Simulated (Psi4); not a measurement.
## Property calculation, with input and output: SiCl2

The run: property calculation of SiCl2. Method and program: PBE/aug-pcseg-0, RKS (Psi4 1.11).

The geometry comes from this level: PBE0-D4/def2-TZVP.

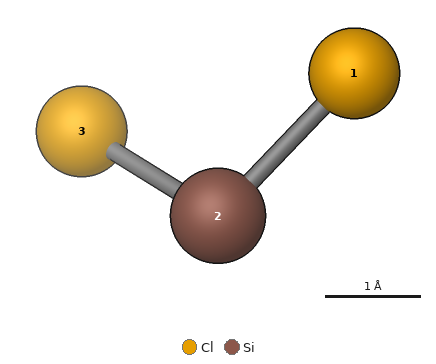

The input geometry (ball-and-stick view, seen at a tilt; atoms are numbered from 1 in the order of the input).

The input (run.py):
```python
import psi4

psi4.set_memory('1600 MB')
psi4.set_num_threads(1)
psi4.core.set_output_file('cl2si.out', False)

m = psi4.geometry("""
Cl     0.293800     1.603800     0.338000
Si    -0.770100    -0.010400    -0.422000
Cl     0.476300    -1.593400     0.084000
symmetry c1
""")

options = {'basis': 'aug-pcseg-0', 'puream': True, 'scf_type': 'pk', 'dft_radial_points': 99, 'dft_spherical_points': 590}
psi4.set_options(options)

e_tot, wfn = psi4.energy("pbe", molecule=m, return_wfn=True)
psi4.oeprop(wfn, "DIPOLE", "QUADRUPOLE", "MULLIKEN_CHARGES", "LOWDIN_CHARGES")
print(f'total energy {e_tot:.8f} hartree = {e_tot * 27.211386:.5f} eV')
```

Run on 1 thread of Intel Xeon (Granite Rapids), 16 GiB of memory available, shared host.

Command:
```bash
python run.py
```

Output:
```
=> Loading Basis Set <=

    Name: AUG-PCSEG-0
    Role: ORBITAL
    Keyword: BASIS

         ---------------------------------------------------------
                                   SCF
                              RKS Reference
                        1 Threads,   1525 MiB Core
         ---------------------------------------------------------

  ==> Geometry <==

    Molecular point group: c1
    Full point group: Cs

    Geometry (in Angstrom), charge = 0, multiplicity = 1:

       Center              X                  Y                   Z               Mass
    ------------   -----------------  -----------------  -----------------  -----------------
         CL           0.357194820952     1.610594751074     0.000000000000    34.968852682000
         SI          -0.940850913083    -0.011195038743    -0.000000000000    27.976926534650
         CL           0.395535533537    -1.601638129611    -0.000000000000    34.968852682000

  Running in c1 symmetry.

  Rotational constants: A =      0.48614  B =      0.09343  C =      0.07837 [cm^-1]
  Rotational constants: A =  14573.97015  B =   2800.85030  C =   2349.34852 [MHz]
  Nuclear repulsion =  168.862006344462941

  Charge       = 0
  Multiplicity = 1
  Electrons    = 48
  Nalpha       = 24
  Nbeta        = 24

  ==> Algorithm <==

  SCF Algorithm Type is PK.
  DIIS enabled.
  MOM disabled.
  Fractional occupation disabled.
  Guess Type is SAD.
  Energy threshold   = 1.00e-06
  Density threshold  = 1.00e-06
  Integral threshold = 1.00e-12

  ==> Primary Basis <==

  Basis Set: AUG-PCSEG-0
    Blend: AUG-PCSEG-0
    Number of shells: 27
    Number of basis functions: 51
    Number of Cartesian functions: 51
    Spherical Harmonics?: true
    Max angular momentum: 1

  ==> DFT Potential <==

   => LibXC <=

    Version 7.1.2

   => Composite Functional: PBE <=

    PBE GGA Exchange-Correlation Functional

    Deriv               =              1
    GGA                 =           TRUE
    Meta                =          FALSE

    Exchange Hybrid     =          FALSE
    MP2 Hybrid          =          FALSE

   => Exchange Functionals <=

    1.0000     XC_GGA_X_PBE

   => Correlation Functionals <=

    1.0000     XC_GGA_C_PBE

   => LibXC Density Thresholds  <==

    XC_GGA_C_PBE:  1.00E-12
    XC_GGA_X_PBE:  1.00E-15

   => Molecular Quadrature <=

    Radial Scheme          =       TREUTLER
    Pruning Scheme         =           NONE
    Nuclear Scheme         =       TREUTLER

    Blocking Scheme        =         OCTREE
    BS radius alpha        =              1
    Pruning alpha          =              1
    Radial Points          =             99
    Spherical Points       =            590
    Total Points           =         170856
    Total Blocks           =           1428
    Max Points             =            256
    Max Functions          =             46
    Weights Tolerance      =       1.00E-15

  ==> Integral Setup <==

  Using in-core PK algorithm.
   Calculation information:
      Number of atoms:                   3
      Number of AO shells:              27
      Number of primitives:             51
      Number of atomic orbitals:        51
      Number of basis functions:        51

      Integral cutoff                 1.00e-12
      Number of threads:                 1

  Performing in-core PK
  Using 1759602 doubles for integral storage.
  We computed 64214 shell quartets total.
  Whereas there are 71631 unique shell quartets.

  ==> DiskJK: Disk-Based J/K Matrices <==

    J tasked:                  Yes
    K tasked:                   No
    wK tasked:                  No
    Memory [MiB]:              953
    Schwarz Cutoff:          1E-12

  Cached 100.0% of DFT collocation blocks in 0.186 [GiB].

  Minimum eigenvalue in the overlap matrix is 9.4867635114E-03.
  Reciprocal condition number of the overlap matrix is 1.8227080863E-03.
    Using symmetric orthogonalization.

  ==> Pre-Iterations <==

  SCF Guess: Superposition of Atomic Densities via on-the-fly atomic UHF (no occupation information).

   -------------------------
    Irrep   Nso     Nmo
   -------------------------
     A         51      51
   -------------------------
    Total      51      51
   -------------------------

  ==> Iterations <==

                        Total Energy        Delta E     RMS |[F,P]|

   @RKS iter SAD: -1207.96149052922124   -1.20796e+03   0.00000e+00
   @RKS iter   1: -1207.94065135461733    2.08392e-02   6.88897e-03 DIIS/ADIIS
   @RKS iter   2: -1207.84557750660042    9.50738e-02   9.99248e-03 DIIS/ADIIS
   @RKS iter   3: -1207.99248022977895   -1.46903e-01   2.01761e-03 DIIS/ADIIS
   @RKS iter   4: -1208.00172641760037   -9.24619e-03   2.52061e-04 DIIS/ADIIS
   @RKS iter   5: -1208.00185924521907   -1.32828e-04   2.49706e-05 DIIS
   @RKS iter   6: -1208.00186069391066   -1.44869e-06   2.41203e-06 DIIS
   @RKS iter   7: -1208.00186070016844   -6.25778e-09   1.72715e-06 DIIS
   @RKS iter   8: -1208.00186070549398   -5.32555e-09   3.82681e-07 DIIS
  Energy and wave function converged.

  ==> Post-Iterations <==

   Electrons on quadrature grid:
      Ntotal   =   48.0000000119 ; deviation = 1.190e-08

    Orbital Energies [Eh]
    ---------------------

    Doubly Occupied:

       1A   -100.661547     2A   -100.661537     3A    -65.497618
       4A     -9.102579     5A     -9.102567     6A     -7.051749
       7A     -7.051726     8A     -7.045773     9A     -7.045753
      10A     -7.042868    11A     -7.042824    12A     -5.104019
      13A     -3.594505    14A     -3.593709    15A     -3.589069
      16A     -0.814442    17A     -0.778617    18A     -0.488187
      19A     -0.392596    20A     -0.358328    21A     -0.354338
      22A     -0.325061    23A     -0.308150    24A     -0.264095

    Virtual:

      25A     -0.161653    26A     -0.052025    27A     -0.049138
      28A     -0.004752    29A      0.029981    30A      0.041929
      31A      0.046144    32A      0.087248    33A      0.093638
      34A      0.102077    35A      0.107687    36A      0.109957
      37A      0.142480    38A      0.151805    39A      0.168899
      40A      0.316993    41A      0.578506    42A      0.604637
      43A      0.609019    44A      0.862172    45A      0.868235
      46A      1.021553    47A      1.029333    48A      1.061193
      49A      1.086683    50A      1.095877    51A      1.136929

    Final Occupation by Irrep:
              A
    DOCC [    24 ]
    NA   [    24 ]
    NB   [    24 ]

  @RKS Final Energy: -1208.00186070549398

   => Energetics <=

    Nuclear Repulsion Energy =            168.8620063444629409
    One-Electron Energy =               -2004.9156652503731948
    Two-Electron Energy =                 704.7673639957826026
    DFT Exchange-Correlation Energy =     -76.7155657953662882
    Empirical Dispersion Energy =           0.0000000000000000
    VV10 Nonlocal Energy =                  0.0000000000000000
    Total Energy =                      -1208.0018607054939821

Computation Completed

Properties will be evaluated at   0.000000,   0.000000,   0.000000 [a0]

Properties computed using the SCF density matrix

 Multipole Moments:

 ------------------------------------------------------------------------------------
     Multipole            Electronic (a.u.)      Nuclear  (a.u.)        Total (a.u.)
 ------------------------------------------------------------------------------------

 L = 1.  Multiply by 2.5417464519 to convert [e a0] to [Debye]
 Dipole X            :          0.0593447           -0.7095860           -0.6502413
 Dipole Y            :          0.0008249           -0.0084433           -0.0076183
 Dipole Z            :         -0.0000000           -0.0000000           -0.0000000
 Magnitude           :                                                    0.6502859

 ------------------------------------------------------------------------------------

	total time  =          2 seconds =       0.03 minutes

Properties will be evaluated at   0.000000,   0.000000,   0.000000 [a0]
OEProp: No title given, name of density matrix used for the following properties is 'SCF density'

 Multipole Moments:

 ------------------------------------------------------------------------------------
     Multipole            Electronic (a.u.)      Nuclear  (a.u.)        Total (a.u.)
 ------------------------------------------------------------------------------------

 L = 1.  Multiply by 2.5417464519 to convert [e a0] to [Debye]
 Dipole X            :          0.0593447           -0.7095860           -0.6502413
 Dipole Y            :          0.0008249           -0.0084433           -0.0076183
 Dipole Z            :         -0.0000000           -0.0000000           -0.0000000
 Magnitude           :                                                    0.6502859

 L = 2.  Multiply by 1.3450342976 to convert [e a0^2] to [Debye ang]
 Quadrupole XX       :        -91.7370888           61.4988310          -30.2382578
 Quadrupole XY       :          3.0437442           -3.0071495            0.0365947
 Quadrupole XZ       :         -0.0000000            0.0000000           -0.0000000
 Quadrupole YY       :       -346.5195667          313.2151578          -33.3044089
 Quadrupole YZ       :          0.0000000            0.0000000            0.0000000
 Quadrupole ZZ       :        -27.5024798            0.0000000          -27.5024798
 Traceless XX        :         63.5159563          -63.4058319            0.1101244
 Traceless YY        :       -191.2665216          188.3104948           -2.9560267
 Traceless ZZ        :        127.7505653         -124.9046629            2.8459024

 ------------------------------------------------------------------------------------
  Mulliken Charges: (a.u.)
   Center  Symbol    Alpha    Beta     Spin     Total
       1    CL     8.59140  8.59140  0.00000 -0.18279
       2    SI     6.81720  6.81720  0.00000  0.36560
       3    CL     8.59140  8.59140  0.00000 -0.18280

   Total alpha = 24.00000, Total beta = 24.00000, Total charge =  0.00000

  Lowdin Charges: (a.u.)
   Center  Symbol    Alpha    Beta     Spin     Total
       1    CL     8.65005  8.65005  0.00000 -0.30010
       2    SI     6.69989  6.69989  0.00000  0.60023
       3    CL     8.65006  8.65006  0.00000 -0.30013

  Total alpha = 24.00000, Total beta = 24.00000, Total charge =  0.00000
```

Standard output:
```
total energy -1208.00186071 hartree = -32871.40492 eV
```

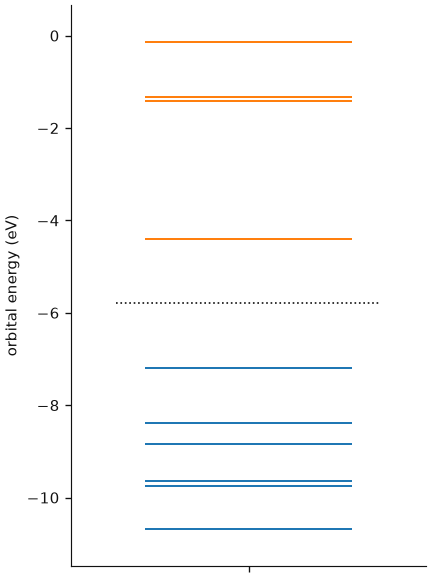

Orbital energies near the frontier; the dotted line parts filled from empty levels, and levels within 0.02 eV of each other stand side by side. Highest filled −7.19 eV, lowest empty −4.40 eV, 2.79 eV apart.

Key numbers:

- outcome: converged
- total energy: −1208.001861 hartree
- basis functions: 51
- HOMO: −7.19 eV
- LUMO: −4.40 eV
- dipole moment: 1.65 D
- wall time: 2.8 s
- peak memory: 0.41 GiB
